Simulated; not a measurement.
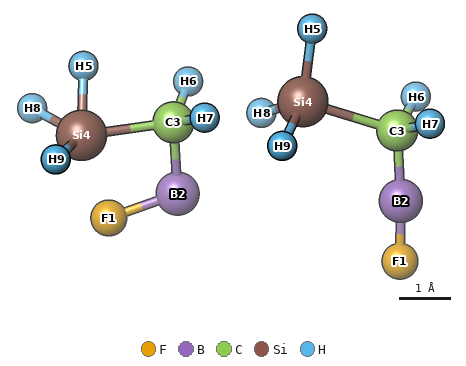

Two geometries of CH₅BFSi (charge +1), drawn at one scale. One is the start of a relaxation, the other its converged end. A ball-and-stick model, seen face on.

Level of theory: RKS PBE-D4/def2-SVP. Set-up: force threshold 0.03 eV/Å; at most 250 steps.

### Which one is relaxed?

The right one is the relaxed one. Over 12 geometry steps the energy falls by 125.1 kcal/mol. The largest force component goes from 2.6 to 0.021 eV/Å. The atom that moves furthest after the best rigid fit is F1 (1.47 Å). Largest moves by element: F 1.47 Å, H 1.12 Å, Si 0.71 Å, C 0.27 Å, B 0.25 Å. Near-neighbour distances that change, for instance: F1–Si4 1.909 → 3.905 Å, B2–Si4 2.393 → 2.899 Å, F1–B2 1.439 → 1.249 Å, C3–Si4 1.846 → 2.001 Å. Bond angles that change, for instance: F1–B2–C3 103.4° → 176.4°, H5–Si4–H8 59.5° → 114.1°, C3–Si4–H5 78.6° → 102.5°.

Cost: a run of the calculation behind this (9 atoms in its input) took 24 s of wall time on 2 threads of Intel Xeon Platinum 8175M. Command: `dft run in.yaml --threads 2 --pin off --events-out ev --progress --plain --max-ram 4352MiB`. The host was shared, and the program was a development build.
